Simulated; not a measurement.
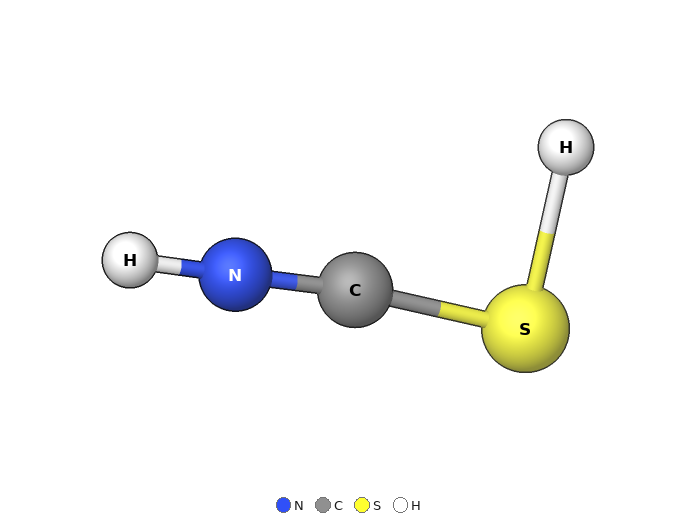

The structure as it stands in the input.

Input file:

```yaml
crystal:
  periodic: [false, false, false]
  atoms:
    - {symbol: N, position_ang: [-0.696816, -0.665779, -0.092433]}
    - {symbol: C, position_ang: [0.099325, -0.200431, 0.078581]}
    - {symbol: S, position_ang: [1.313279, 0.366711, 0.370824]}
    - {symbol: H, position_ang: [-1.402756, -1.068893, -0.245853]}
    - {symbol: H, position_ang: [0.686968, 1.568392, -0.111119]}
basis:
  gaussian: {orbitals: def2-SVP}
total_charge: 1
hamiltonian: {xc: pbe, dispersion: d4}
relax: {f_tol: 0.03, max_steps: 250}
```

It was started with:

```sh
dft run in.yaml --threads 2 --pin off --events-out ev --progress --plain --max-ram 4352MiB
```

Result (its end):

```
651 factors; their error is unknown
mean field -13373.06458034 eV, -491.4510587389 hartree, gradient 1.5e-5 eV, S^2 0.000000; 1 other end points of the search recorded, 0 dependent functions left out
the calculation of the forces begins
reference -13373.06460200 eV, -491.4510595349 hartree; 15, 15 occupied and 41, 41 virtual orbitals, 651 factors
Total energy: -13373.12775917 eV, -491.4533805181 hartree
Atom 0 at    -0.880388    -0.829520    -0.119301 Å, force     0.001354     0.003895    -0.000226 eV/Å
Atom 1 at     0.076006    -0.187957     0.067806 Å, force     0.000025    -0.001721     0.000298 eV/Å
Atom 2 at     1.510456     0.597332     0.387570 Å, force    -0.001151    -0.001535    -0.000050 eV/Å
Atom 3 at    -1.723994    -1.384600    -0.286491 Å, force    -0.000585    -0.002248     0.000211 eV/Å
Atom 4 at     1.017920     1.804745    -0.049584 Å, force     0.000356     0.001609    -0.000233 eV/Å
Dipole moment:    -0.540861    -0.060891    -0.172622 e Å
```

Time and hardware: the run behind this (5 atoms in its input) needed 4.9 s on 2 threads of Arm Neoverse V2. The host was shared, and the program was a development build.
